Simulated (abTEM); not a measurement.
# A simulated STEM picture of monolayer WSeS

Monolayer WSeS (WSe₂ with one face made of S), with a = 3.251 Å in the plane. Multislice simulation (abTEM) with 80 keV electrons focused to a probe of 35 mrad half-angle, through the single layer, with the atoms at rest. The potential is that of free atoms plus the change by bonding from a density by PBE in GPAW (a 600 eV cutoff and 9 × 9 × 1 k-points). The annular bright-field detector collects from 18 to 35 mrad. Columns that are equal by symmetry are averaged. Symbols in the lower left quarter mark the atom columns.

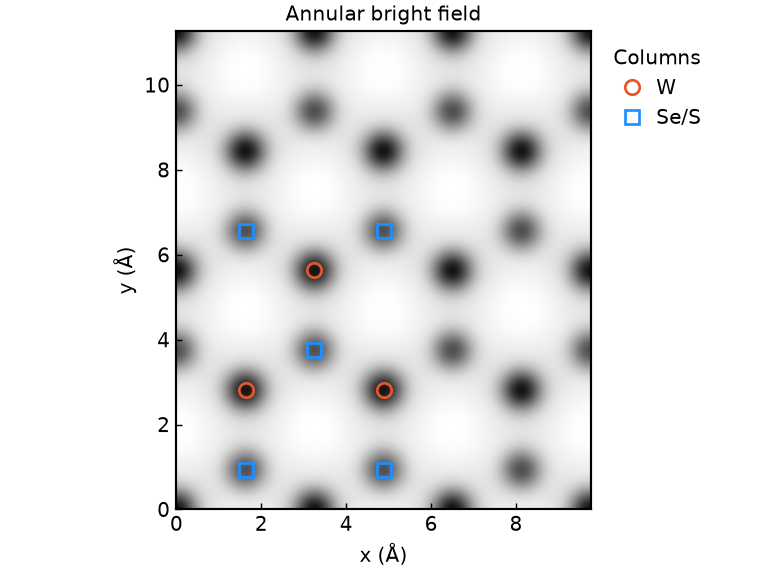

In the annular bright field atoms are dark: the W column lies about 9 % under the open gap and Se/S about 7 %. In the length of one repeat the Se/S column holds two atoms and the W column one.

Run time: 12 s on 1 thread of Arm Neoverse N1, shared host (abTEM, STEM image, WSeS).
